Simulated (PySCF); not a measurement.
C₅H₁₅NOSi₂

```yaml
atoms:
  - { symbol: C, position_ang: [-2.3305, -1.8354, -0.4834] }
  - { symbol: N, position_ang: [-1.7048, -0.5370, -0.4393] }
  - { symbol: C, position_ang: [-1.0175, -0.0906, 0.6276] }
  - { symbol: O, position_ang: [-0.8995, -0.7448, 1.6551] }
  - { symbol: C, position_ang: [-0.4035, 1.2742, 0.5540] }
  - { symbol: Si, position_ang: [0.5202, 1.3840, 2.2293] }
  - { symbol: C, position_ang: [0.4218, 1.5454, -0.7054] }
  - { symbol: Si, position_ang: [1.9258, 0.4106, -1.0125] }
  - { symbol: C, position_ang: [1.4928, -1.4312, -0.8872] }
  - { symbol: H, position_ang: [-1.9103, -2.4414, -1.2887] }
  - { symbol: H, position_ang: [-2.1378, -2.3195, 0.4726] }
  - { symbol: H, position_ang: [-3.4085, -1.7423, -0.6307] }
  - { symbol: H, position_ang: [-1.7707, 0.0455, -1.2579] }
  - { symbol: H, position_ang: [-1.2353, 1.9914, 0.5713] }
  - { symbol: H, position_ang: [-0.4542, 1.4165, 3.3133] }
  - { symbol: H, position_ang: [1.2216, 2.6801, 2.2011] }
  - { symbol: H, position_ang: [1.5069, 0.3213, 2.3575] }
  - { symbol: H, position_ang: [-0.2261, 1.5260, -1.5888] }
  - { symbol: H, position_ang: [0.7907, 2.5717, -0.6426] }
  - { symbol: H, position_ang: [2.9994, 0.7452, -0.0712] }
  - { symbol: H, position_ang: [2.3781, 0.6989, -2.3860] }
  - { symbol: H, position_ang: [0.7673, -1.7332, -1.6380] }
  - { symbol: H, position_ang: [2.3809, -2.0400, -1.0299] }
  - { symbol: H, position_ang: [1.0817, -1.6753, 0.0876] }
```

Geometry: GFN2-xTB.

Level of theory: PBE0/pcSseg-1, SCF density, gas phase, non-relativistic in PySCF.

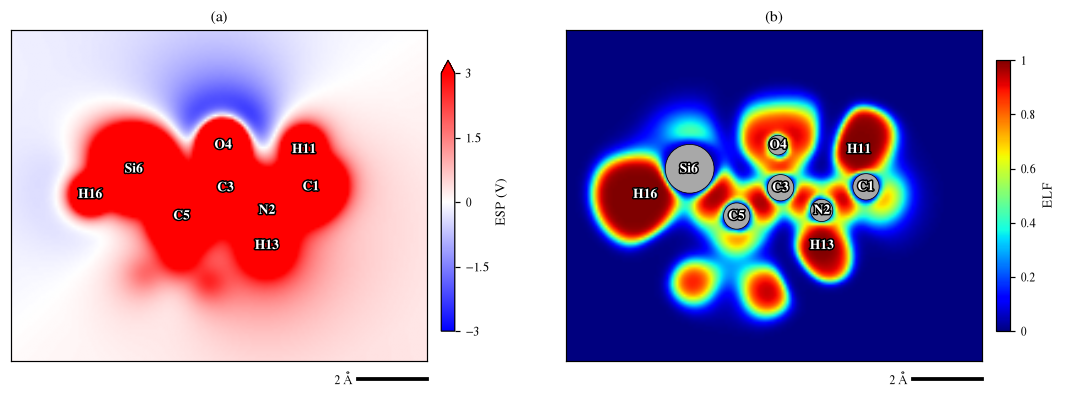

Figure 1. (a) electrostatic potential; (b) ELF on the plane of atoms N2, C3 and O4. Grey discs cover the atomic cores in the ELF map.

What does the map show?

The plane passes through C, N, O, Si and H nuclei.
C–O (1.22 Å): the ELF peaks at about 0.85 between the atoms: a short, multiple covalent bond.
C–N (1.35 Å): the ELF peaks at about 0.90 between the atoms, as expected for localised, covalent bonding.
C–C (1.50 Å): the ELF peaks at about 0.95 between the atoms: a shared electron pair.
C–Si (1.92 Å): the ELF peaks at about 0.95 between the atoms; a covalent bond.
N–H (1.01 Å): the ELF climbs to about 1 towards the hydrogen, as it does in any bond to H (an ordinary covalent bond to hydrogen).
The ELF also peaks beside O4, away from the bonds: lone-pair regions.
In this plane, outside the dense part of the molecule, the potential is most negative (−2.2 V) near O4.

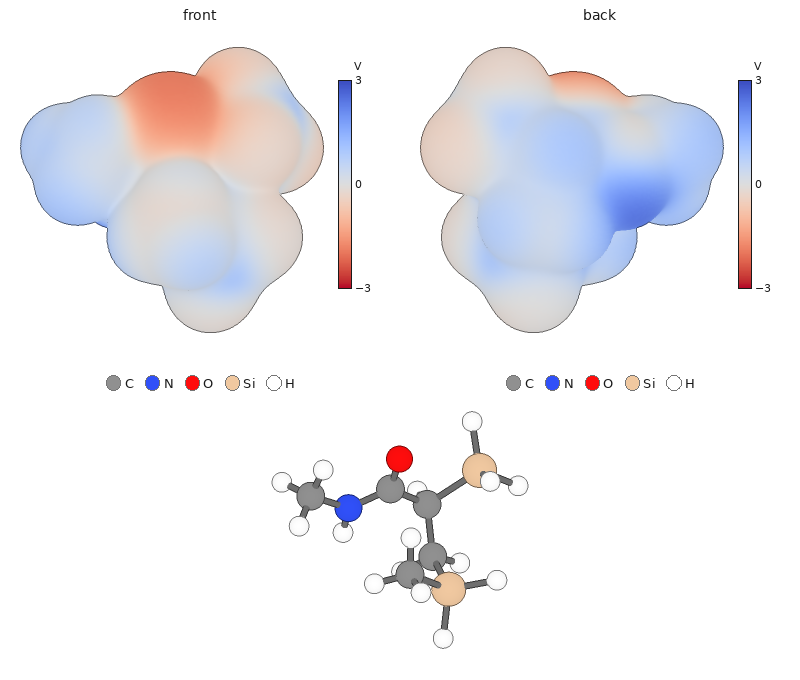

Figure 2. The molecular electrostatic potential painted on the density surface at 0.002 e/bohr³, seen from the front and from behind; red is negative and blue positive. The bare structure is drawn below in the same view.

Which sites attract a positive test charge, and which a negative one?

A positive charge is drawn to the negative regions and a negative charge to the positive ones. The most negative region (about −1.8 V, or −42 kcal/mol for a unit charge) lies over O4, the most positive (about +2.3 V, or +53 kcal/mol for a unit charge) over H13. O4 is a likely acceptor of a hydrogen bond.

What dipole moment does the calculation give?

Its dipole moment is 3.99 D.

A run of the PBE0/pcSseg-1 NMR shielding calculation behind this (24 atoms in its input) took 2.1 min of wall time on one thread of Arm Neoverse N1, with a peak memory of 1.2 GiB. The host was shared with other jobs.
